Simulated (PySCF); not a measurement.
# CH₈NP₂Si (SMILES C[N][SiH](P)P) (doublet): what the fields show

```xyz
13

C     2.2108   -0.3904   -0.4790
N     0.8009   -0.2852   -0.3748
Si   -0.2550    0.1847    0.7951
P    -1.7788   -1.5086    1.0672
P    -1.6382    1.7730   -0.1329
H     2.5105   -1.4271   -0.2918
H     2.5059   -0.1465   -1.5033
H     2.7579    0.2479    0.2192
H    -0.0346    0.6962    2.1611
H    -2.8925   -0.7408    0.7567
H    -1.6869   -2.0090   -0.2178
H    -0.6236    2.5156   -0.7062
H    -1.8808    1.0906   -1.3113
```

Geometry: GFN2-xTB.

All numbers below come from UKS B3LYP, pcH-1 on C H N P Si, non-relativistic, mean-field spin-orbit, GIAO (PySCF 2.14.0, density-fitted response routines).

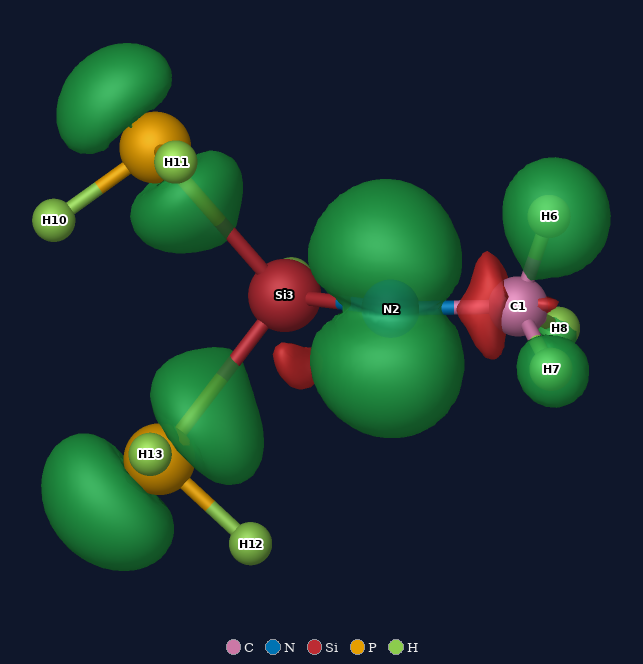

Figure 1. Isosurfaces of the spin density (α minus β) at +0.015 (green) and −0.015 e/Å³ (red), seen at an oblique angle.

Q: Which atoms carry the spin?

A: The unpaired spin (1 electron) lies mostly on N2 (about 0.6), P5 (about 0.1) and P4 (about 0.1), in electrons by Hirshfeld's partition.

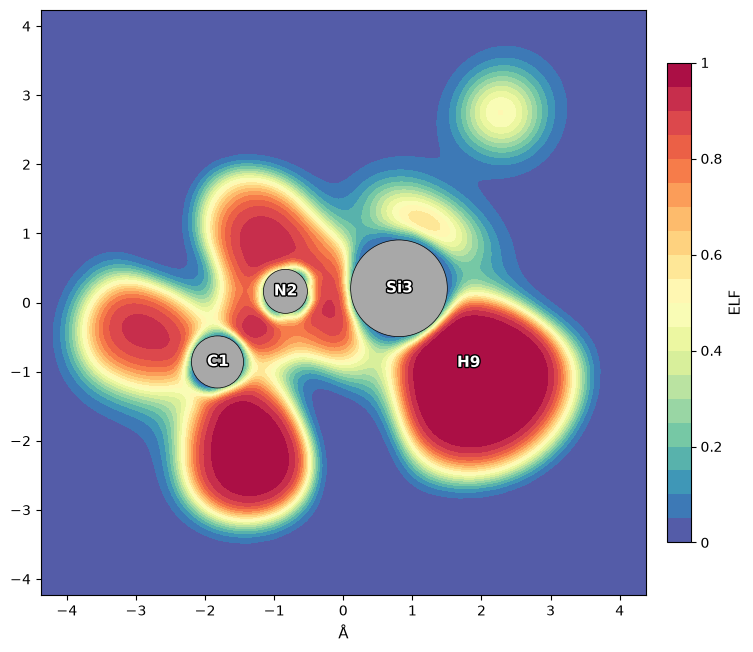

Figure 2. Electron localisation function on the plane of atoms N2, Si3 and H9. Grey discs cover the atomic cores.

Q: Interpret the plot.

A: Atoms in the plane: C, N, Si and H. C–N (1.42 Å): the ELF peaks at about 0.90 between the atoms, as expected for a shared electron pair. Si–N (1.64 Å): the ELF peaks at about 0.90 between the atoms; a short, strongly polar bond. Si–H (1.48 Å): the ELF climbs to about 1 towards the hydrogen, as it does in any bond to H. The ELF also peaks beside N2, away from the bonds: non-bonding electrons, paired or unpaired.

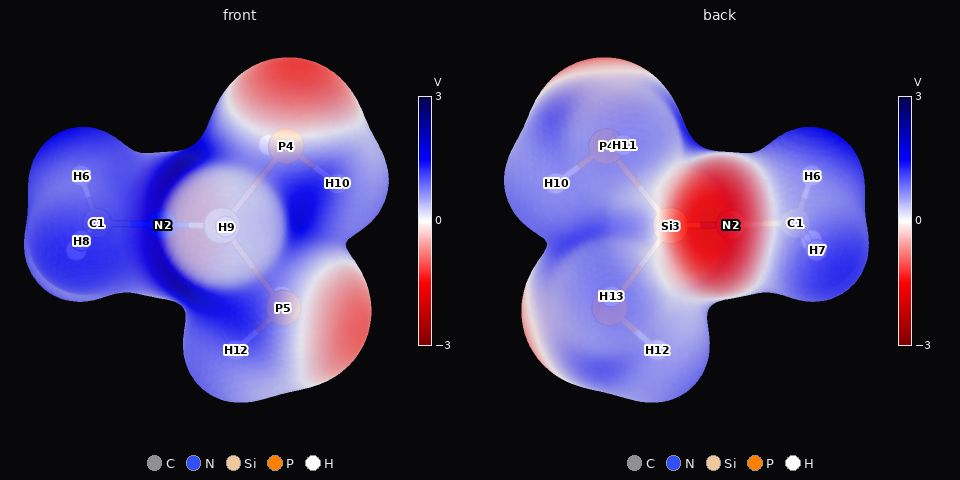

Figure 3. The molecular electrostatic potential painted on the density surface at 0.004 e/bohr³, seen from the front and from behind; the colour scale runs from red (negative) to blue (positive).

Q: Describe the electrostatic potential map.

A: The most negative region (about −1.6 V) lies over N2, the most positive (about +2.0 V) over Si3. N2 is a likely acceptor of a hydrogen bond.

The PySCF run behind this (13 atoms in its input) took 57 s on one thread of Arm Neoverse V2, with a peak memory of 0.79 GiB. The host was shared with other jobs.
